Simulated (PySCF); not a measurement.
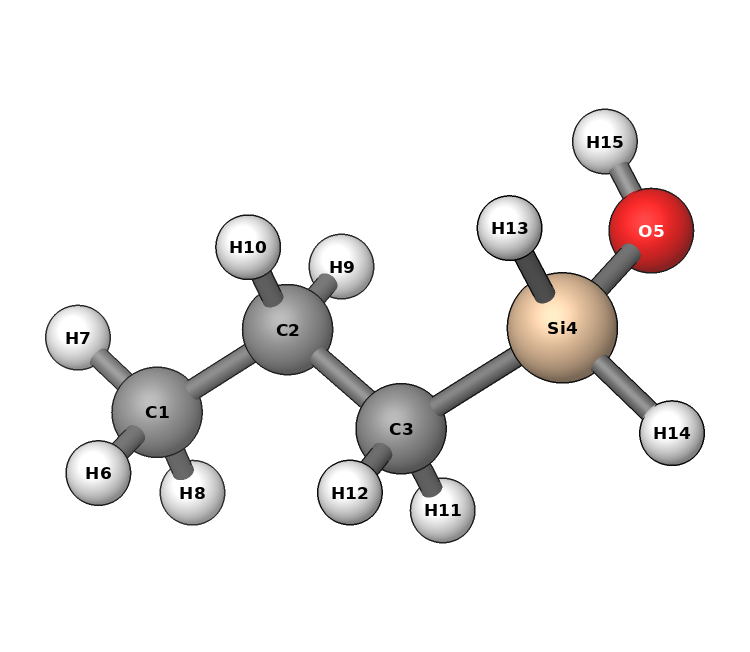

The geometry was computed by an optimisation with PBE0-D3(BJ)/def2-SVP. No frequency run is at hand to confirm it as a minimum. Level of theory: delta-SCF UKS B3LYP, pcX-2 on the ionised atom, pcseg-1 elsewhere, spin-free X2C (PySCF 2.14.0).

Give the core-electron binding energies (to vacuum; p and d levels without spin–orbit splitting) of C1 1s, C2 1s, C3 1s, Si4 1s, Si4 2p, O5 1s.

```
atom  level  binding energy (eV)
  C1     1s                290.7
  C2     1s                290.9
  C3     1s                290.1
 Si4     1s               1845.6
 Si4     2p                107.3
  O5     1s                538.2
```

The PySCF run behind this (15 atoms in its input) took 45 s of wall time on one thread of Arm Neoverse V1, with a peak memory of 0.62 GiB. The host was shared with other jobs, which can slow a run.
